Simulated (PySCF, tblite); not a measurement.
# C7H6FSSe−: geometry, infrared bands and NMR shifts

What infrared bands and NMR shifts should C7H6FSSe− (`CSc1cccc([Se-])c1F`) show?

The runs use tblite 0.8.0 and PySCF 2.14.0, with density-fitted response routines of our own; the level of theory stands in each step. All values are computed, except where a source is named. Atoms count from 0, in the outputs and in this text.

## 1. The starting structure

16 atoms, charge -1, multiplicity 1; geometry from: force field or distance geometry start.

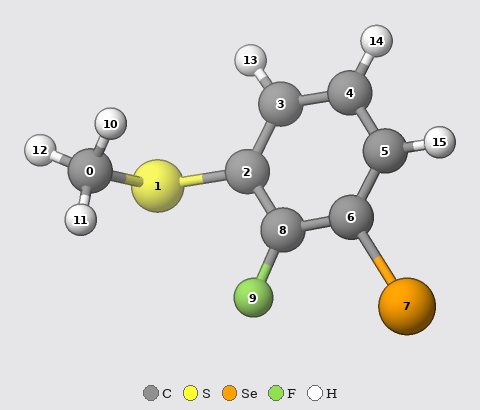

The starting geometry (carbon grey, sulfur yellow, selenium orange, fluorine green, hydrogen white), atoms numbered.

## 2. Optimising the geometry with GFN2-xTB

The job: settings as JSON, then the geometry in Å.

```
{"job": {"kind": "relax", "xc": "GFN2-xTB", "basis": "xTB"}, "charge": -1, "multiplicity": 1}
C     -3.027000    -0.340500     0.274300
S     -1.887900    -0.466100    -1.136500
C     -0.213300    -0.086000    -0.590500
C      0.291300     1.204600    -0.633200
C      1.579600     1.499700    -0.204100
C      2.363800     0.473700     0.243600
C      1.845400    -0.795100     0.268800
Se     3.074800    -2.368200     0.984300
C      0.574400    -1.116900    -0.132700
F      0.144700    -2.404200    -0.063000
H     -2.670600     0.535600     0.881900
H     -3.072200    -1.270300     0.860500
H     -4.011300    -0.023800    -0.125000
H     -0.365500     1.971600    -0.997100
H      1.987700     2.491300    -0.227600
H      3.378600     0.703400     0.585000
```

On the command line:

```
$ OMP_NUM_THREADS=1 python probes_run.py task.json out
```

The driver reads the jobs from task.json and runs them one after another.

The log of the run:

```text
step      E/eV     max force
  0    -800.46228    3.663
  1    -800.75631    1.980
  2    -800.96873    0.952
  3    -801.00832    0.582
  4    -801.03462    0.368
  5    -801.04347    0.313
  6    -801.05314    0.201
  7    -801.05710    0.187
  8    -801.06197    0.203
  9    -801.06727    0.226
 10    -801.07295    0.198
 11    -801.07676    0.161
 12    -801.07963    0.144
 13    -801.08255    0.186
 14    -801.08572    0.150
 15    -801.08861    0.146
 16    -801.09091    0.110
 17    -801.09301    0.203
 18    -801.09553    0.238
 19    -801.09808    0.178
 20    -801.09987    0.097
 21    -801.10112    0.093
 22    -801.10242    0.135
 23    -801.10410    0.173
 24    -801.10610    0.148
 25    -801.10804    0.097
 26    -801.10970    0.096
 27    -801.11131    0.108
 28    -801.11297    0.120
 29    -801.11442    0.097
 30    -801.11567    0.096
 31    -801.11710    0.100
 32    -801.11895    0.152
 33    -801.12106    0.157
 34    -801.12304    0.110
 35    -801.12476    0.105
 36    -801.12650    0.132
 37    -801.12854    0.133
 38    -801.13070    0.136
 39    -801.13266    0.113
 40    -801.13439    0.097
 41    -801.13588    0.101
 42    -801.13695    0.087
 43    -801.13768    0.067
 44    -801.13831    0.067
 45    -801.13888    0.067
 46    -801.13939    0.055
 47    -801.13975    0.030
 48    -801.13999    0.034
 49    -801.14018    0.042
 50    -801.14055    0.055
 51    -801.14086    0.047
 52    -801.14112    0.038
 53    -801.14137    0.045
 54    -801.14176    0.056
 55    -801.14235    0.066
 56    -801.14310    0.069
 57    -801.14388    0.070
 58    -801.14473    0.075
 59    -801.14587    0.098
 60    -801.14757    0.127
 61    -801.14971    0.137
 62    -801.15197    0.143
 63    -801.15411    0.156
 64    -801.15164    0.255
 65    -801.15769    0.141
 66    -801.15911    0.115
 67    -801.16172    0.080
 68    -801.16228    0.082
 69    -801.16333    0.078
 70    -801.16378    0.062
 71    -801.16425    0.050
 72    -801.16451    0.042
 73    -801.16481    0.043
 74    -801.16504    0.035
 75    -801.16520    0.032
 76    -801.16531    0.031
 77    -801.16542    0.028
 78    -801.16553    0.030
 79    -801.16562    0.025
 80    -801.16569    0.025
 81    -801.16575    0.022
 82    -801.16580    0.020
 83    -801.16587    0.021
 84    -801.16595    0.025
 85    -801.16604    0.029
 86    -801.16615    0.031
 87    -801.16633    0.047
 88    -801.16664    0.059
 89    -801.16705    0.057
 90    -801.16751    0.056
 91    -801.16804    0.058
 92    -801.16852    0.074
 93    -801.16906    0.072
 94    -801.16950    0.099
 95    -801.16980    0.043
 96    -801.17010    0.043
 97    -801.17036    0.050
 98    -801.17056    0.038
 99    -801.17077    0.031
100    -801.17091    0.028
101    -801.17098    0.030
102    -801.17104    0.031
103    -801.17112    0.016
104    -801.17123    0.016
105    -801.17128    0.016
106    -801.17133    0.016
107    -801.17139    0.017
108    -801.17145    0.016
109    -801.17150    0.018
110    -801.17155    0.027
111    -801.17160    0.016
112    -801.17165    0.010
```

Along the way: (not every step is listed)

```tsv
step	energy from step 0 (eV)	largest force (eV/Å)
0	0.0000	3.6634
1	-0.2940	1.9797
2	-0.5065	0.9525
3	-0.5460	0.5820
4	-0.5723	0.3677
5	-0.5812	0.3133
6	-0.5909	0.2010
7	-0.5948	0.1868
8	-0.5997	0.2029
17	-0.6307	0.2034
26	-0.6474	0.0961
35	-0.6625	0.1052
44	-0.6760	0.0675
53	-0.6791	0.0450
62	-0.6897	0.1428
71	-0.7020	0.0504
80	-0.7034	0.0248
89	-0.7048	0.0574
98	-0.7083	0.0377
107	-0.7091	0.0175
108	-0.7092	0.0159
109	-0.7092	0.0177
110	-0.7093	0.0272
111	-0.7093	0.0165
112	-0.7094	0.0098
```

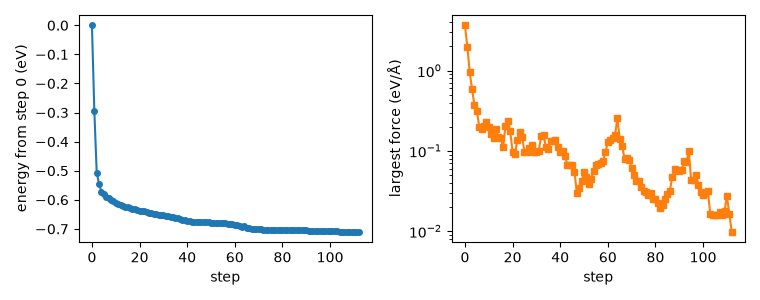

Energy and force, step by step.

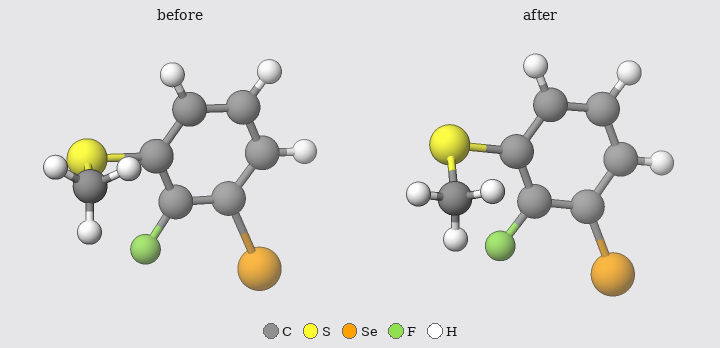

Before and after, at one scale.

Distances of close pairs at the start and the end, largest changes first:

```tsv
bond	before (Å)	after (Å)	change (Å)
C6–Se7	2.121	1.867	-0.254
C0–H10	1.124	1.087	-0.038
C6–C8	1.371	1.397	+0.026
C5–C6	1.371	1.396	+0.025
C0–H12	1.108	1.086	-0.023
C0–H11	1.100	1.085	-0.015
C5–H15	1.095	1.080	-0.015
S1–C2	1.802	1.789	-0.013
```

The final coordinates are the input of the step that follows.

## 3. Vibrational analysis with GFN2-xTB

The job: settings as JSON, then the geometry in Å.

```
{"job": {"kind": "ir", "xc": "GFN2-xTB", "basis": "xTB"}, "charge": -1, "multiplicity": 1}
C     -2.803501    -0.542472     0.308907
S     -1.975190     0.002028    -1.220032
C     -0.290309     0.138051    -0.635658
C      0.356366     1.359101    -0.778253
C      1.658116     1.491298    -0.326502
C      2.301730     0.428990     0.271452
C      1.676339    -0.809528     0.422566
Se     2.561594    -2.235512     1.239598
C      0.372487    -0.933526    -0.063729
F     -0.265253    -2.120739     0.033612
H     -2.554397     0.149039     1.109209
H     -2.488192    -1.549859     0.559791
H     -3.870572    -0.521362     0.108951
H     -0.167717     2.181191    -1.242359
H      2.167723     2.439846    -0.435554
H      3.313178     0.532399     0.636590
```

The log of the run:

```text
mode    cm-1     km/mol
  1      44.9      5.13
  2      68.9      2.20
  3     117.9      1.28
  4     128.8      1.23
  5     176.8      0.53
  6     210.4      0.87
  7     227.4      3.13
  8     276.8      0.78
  9     287.6      0.41
 10     363.8      0.52
 11     488.1      2.08
 12     493.2      2.07
 13     501.6      2.01
 14     554.6      5.63
 15     634.1      0.15
 16     720.5     14.14
 17     727.0     52.66
 18     780.2     20.30
 19     793.7     22.43
 20     858.6      1.12
 21     907.6      0.68
 22     946.2      2.36
 23     958.3     13.56
 24    1025.1     32.47
 25    1115.8     17.76
 26    1165.7     16.53
 27    1193.9     19.50
 28    1216.9     85.20
 29    1313.5      3.55
 30    1324.1     14.18
 31    1405.9     64.18
 32    1424.3     33.70
 33    1451.5      2.55
 34    1458.5      5.32
 35    1536.5     18.33
 36    1555.2    237.34
 37    3022.4     10.68
 38    3043.7     17.09
 39    3045.8     76.37
 40    3049.5      8.49
 41    3080.8     51.19
 42    3086.3     28.35
```

Which atoms move in the most intense modes:

```tsv
cm⁻¹	km/mol	atoms
727	52.7	C6 26 %, C2 21 %, C8 14 %, C3 12 %
1025	32.5	C2 32 %, C6 30 %, C8 11 %
1217	85.2	C8 34 %, H13 17 %, C2 11 %
1406	64.2	H14 17 %, C8 15 %, C5 13 %, C4 11 %
1424	33.7	C8 27 %, C2 26 %, C5 11 %, C6 11 %
1555	237.3	C5 28 %, C4 25 %, C2 21 %, C8 11 %
3046	76.4	H14 88 %
3081	51.2	H13 66 %, H15 26 %
```

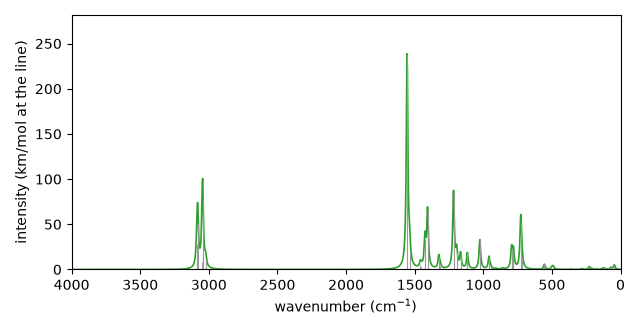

The infrared spectrum from these modes, unscaled. Lines are broadened to a width of 14 cm⁻¹ (Lorentzian).

## 4. Nuclear shieldings: PBE0/pcSseg-1

Settings changed since step 3:

```diff
@@ -1,2 +1,2 @@
-{"job": {"kind": "ir", "xc": "GFN2-xTB", "basis": "xTB"}, "charge": -1, "multiplicity": 1}
+{"job": {"kind": "nmr", "xc": "PBE0", "basis": "pcSseg-1"}, "charge": -1, "multiplicity": 1}
 C     -2.803501    -0.542472     0.308907
```

Method: GIAO PBE0/pcSseg-1 NMR shielding, non-relativistic, gas phase.

The log of the run:

```text
coarse grid: 70040 points
cycle   1  E = -3168.7517635086  dE =  6.038e-01  |g| = 7.989e-01  |ddm| = 4.455e+00
cycle   2  E = -3168.7373246024  dE =  1.444e-02  |g| = 7.031e-01  |ddm| = 2.037e+00
cycle   3  E = -3168.8217157215  dE = -8.439e-02  |g| = 3.094e-01  |ddm| = 1.285e+00
cycle   4  E = -3168.8415697393  dE = -1.985e-02  |g| = 6.688e-02  |ddm| = 4.260e-01
cycle   5  E = -3168.8426099394  dE = -1.040e-03  |g| = 2.564e-02  |ddm| = 1.242e-01
cycle   6  E = -3168.8427568983  dE = -1.470e-04  |g| = 4.149e-03  |ddm| = 3.326e-02
cycle   7  E = -3168.8427604537  dE = -3.555e-06  |g| = 2.084e-03  |ddm| = 9.494e-03
final grid: 147112 points
cycle   8  E = -3168.8427973109  dE =  2.113e-06  |g| = 3.556e-03  |ddm| = 7.201e-03
cycle   9  E = -3168.8427886489  dE =  8.662e-06  |g| = 6.678e-03  |ddm| = 1.246e-02
cycle  10  E = -3168.8428004952  dE = -1.185e-05  |g| = 5.496e-04  |ddm| = 8.153e-03
cycle  11  E = -3168.8428005515  dE = -5.636e-08  |g| = 7.083e-05  |ddm| = 5.626e-04
cycle  12  E = -3168.8428005526  dE = -1.063e-09  |g| = 1.109e-05  |ddm| = 1.010e-04
cycle  13  E = -3168.8428005526  dE = -5.002e-11  |g| = 7.823e-06  |ddm| = 3.432e-05
converged SCF energy = -3168.8428005526

GIAO shielding tensors (ppm)
atom      isotropic    diamagn.    paramagn.     s11        s22        s33       span
  0 C      164.229     250.088     -85.859    142.625    163.726    186.337     43.712
  1 S      526.875    1056.691    -529.817    411.784    419.267    749.573    337.789
  2 C       62.984     263.554    -200.570     -3.628     50.978    141.601    145.229
  3 C       68.187     249.432    -181.245    -17.999     77.147    145.412    163.412
  4 C       64.689     255.228    -190.540    -41.306     67.257    168.114    209.420
  5 C       40.691     247.985    -207.294    -60.782     54.252    128.604    189.386
  6 C       15.149     258.260    -243.112    -84.402    -21.575    151.423    235.825
  7 Se    1567.577    2999.795   -1432.219   1192.082   1620.355   1890.293    698.211
  8 C       13.838     242.815    -228.977    -67.477     34.548     74.442    141.919
  9 F      275.962     474.661    -198.699    218.095    266.660    343.132    125.037
 10 H       29.826      30.639      -0.813     25.572     27.980     35.925     10.353
 11 H       28.413      30.445      -2.031     21.900     29.367     33.973     12.074
 12 H       30.417      28.875       1.543     25.350     27.215     38.688     13.338
 13 H       25.578      32.613      -7.035     21.390     25.820     29.525      8.134
 14 H       25.624      30.946      -5.322     22.336     26.523     28.013      5.677
 15 H       23.644      31.379      -7.735     19.047     22.484     29.402     10.355
```

Wall time 51 s (1 thread of Arm Neoverse V2, shared host); peak memory 1.1 GiB.

Shifts follow as δ = σ(reference) − σ, with reference shieldings (ppm) from runs at the same level and on the same kind of geometry: 1H TMS 31.72, 13C TMS 186.9, 19F CFCl3 170.9, 77Se Me2Se 1758, 33S CS2 504. The references are single molecules in the gas phase, so shifts against H2O, NH3, PH3, H3PO4 or CFCl3 are not on the usual liquid scales and can be off by tens of ppm. Atoms listed in one row are averaged.

```tsv
atoms	environment	σ (ppm)	δ (ppm)
C8	aromatic carbon bearing fluorine	13.8	173.1
C6	substituted aromatic carbon	15.1	171.8
C5	aromatic CH	40.7	146.2
C2	aromatic carbon bearing sulfur	63.0	123.9
C4	aromatic CH	64.7	122.2
C3	aromatic CH	68.2	118.7
C0	methyl carbon bonded to S	164.2	22.7
H15	hydrogen on an aromatic CH	23.64	8.07
H13	hydrogen on an aromatic CH	25.58	6.14
H14	hydrogen on an aromatic CH	25.62	6.09
H10, H11, H12	hydrogen on a methyl carbon bonded to S	29.55	2.16
S1	sulfide sulfur	527	-23
Se7	selenium bonded to C	1568	191
F9	aryl fluorine	276.0	-105.0
```

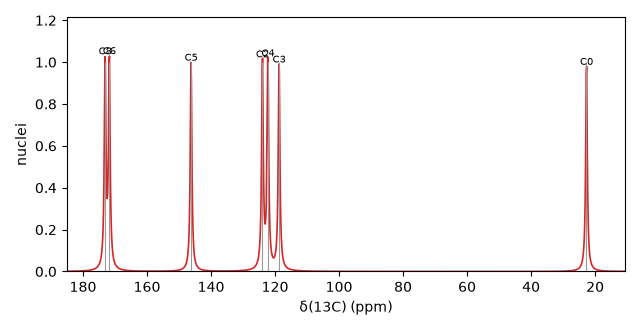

13C lines at the computed shifts, without couplings. Lines are broadened to a width of 0.60 ppm (Lorentzian).

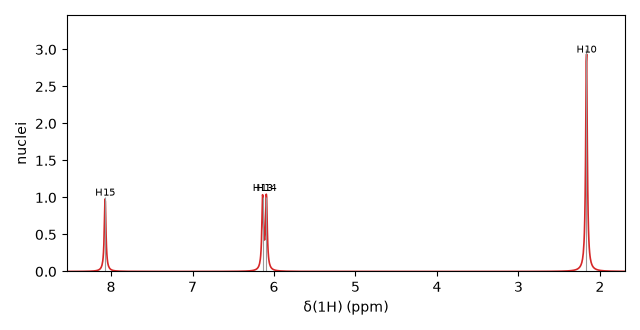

1H lines at the computed shifts, without couplings. Lines are broadened to a width of 0.02 ppm (Lorentzian).

Charges from the same density, by scheme (e):

```tsv
atoms	Mulliken	IAO	Hirshfeld	ESP fit
C0	-0.38	-0.50	-0.14	-0.38
S1	-0.01	0.08	-0.05	-0.22
C2	-0.50	-0.16	-0.06	-0.30
C3	-0.02	-0.21	-0.11	0.12
C4	-0.08	-0.18	-0.09	-0.61
C5	0.02	-0.17	-0.08	0.34
C6	-0.38	-0.14	-0.07	-0.56
Se7	-0.51	-0.55	-0.55	-0.59
C8	0.59	0.25	0.05	0.76
F9	-0.29	-0.27	-0.08	-0.29
```

Hirshfeld charges:

C0 -0.14; S1 -0.05; C2 -0.06; C3 -0.11; C4 -0.09; C5 -0.08; C6 -0.07; Se7 -0.55; C8 0.05; F9 -0.08; H10 0.04; H11 0.03; H12 0.03; H13 0.02; H14 0.03; H15 0.02

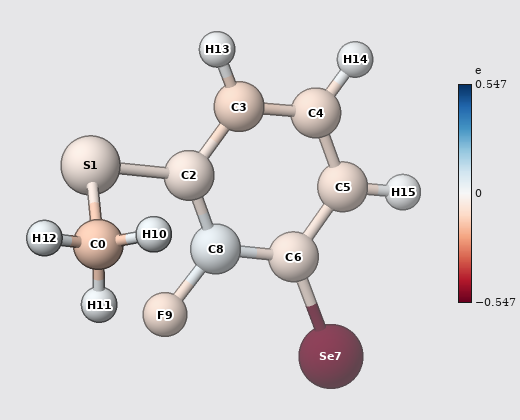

Hirshfeld charges, as colours on the atoms.

Mayer bond orders: C0–S1 0.98, S1–C2 1.08, C2–C3 1.36, C3–C4 1.40, C4–C5 1.45, C5–C6 1.35, C6–Se7 1.19, C6–C8 1.20, C8–F9 0.93, C8–C2 1.27.

Ring of atoms C2, C3, C4, C5, C6, C8: NICS(0) -6.6, NICS(1) -8.4, NICS(1)zz -17.8 ppm (means of both faces).

## 5. Results

| quantity | value |
| --- | --- |
| strongest single infrared mode (GFN2-xTB) | 1555 cm⁻¹, 237 km/mol |
| zero-point energy (GFN2-xTB) | 66.9 kcal/mol |
| 13C shifts against TMS (PBE0/pcSseg-1) | 173.1, 171.8, 146.2, 123.9, 122.2, 118.7, 22.7 ppm |
| 1H shifts against TMS (PBE0/pcSseg-1, means over atoms taken as alike) | 8.07, 6.14, 6.09, 2.16 ppm |
| 33S shifts against CS2 (PBE0/pcSseg-1) | -23 ppm |
| 77Se shifts against Me2Se (PBE0/pcSseg-1) | 191 ppm |
| 19F shifts against CFCl3 (PBE0/pcSseg-1) | -105.0 ppm |

In words: The optimisation took 112 steps and gained 0.709 eV; among the close pairs (by a distance rule), C6–Se7 changed most, from 2.121 to 1.867 Å. All 42 modes are real, so the xTB geometry is a minimum. The strongest single mode, at 1555 cm⁻¹, is spread over several atoms, C5, C4, C2, C8 among them. Unscaled tight-binding wavenumbers are off by several per cent, some by more. Its intensities can rank the bands wrongly. At PBE0/pcSseg-1: The largest span, 698 ppm, is at Se7, where the paramagnetic term is -1432 ppm. NICS(1)zz of -18 ppm above the planar ring from C2 marks a diatropic (aromatic) ring current. Spin-orbit coupling is left out, which matters for shieldings and couplings at and beside the heavy atoms.
